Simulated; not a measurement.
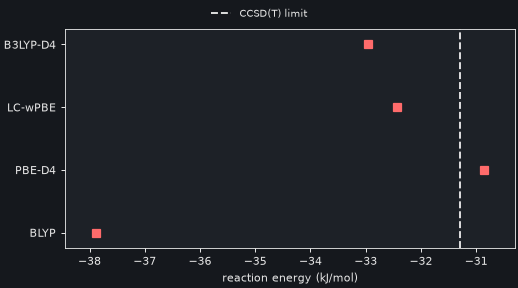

Electronic reaction energy of CH₄OSSi (O[SiH]1CS1) + HF (F) → CH₃FSSi (F[SiH]1CS1) + H₂O (O) (SMILES in brackets) at several levels (functionals in def2-TZVPP unless a basis is named), isolated molecules at PBE0-D4 triple-zeta geometries, minima by their frequencies, no zero-point or thermal terms. The line is frozen-core CCSD(T) at the basis limit (MP2 extrapolated from triple and quadruple zeta, plus CCSD(T) less MP2 in a smaller set). No dispersion term is added to LC-wPBE and BLYP.

Q: What range do the values span, the line included?

A: From −37.9 kJ/mol (BLYP) to −30.9 kJ/mol (PBE-D4).

Q: What do zero-point energy and temperature add?

A: Zero-point change 1.5 kJ/mol; at 298.15 K and 1 bar the CCSD(T) limit plus thermal terms gives an enthalpy of reaction of −29.8 and a free energy of −32.2 kJ/mol (harmonic PBE0-D4 modes, ideal gas).
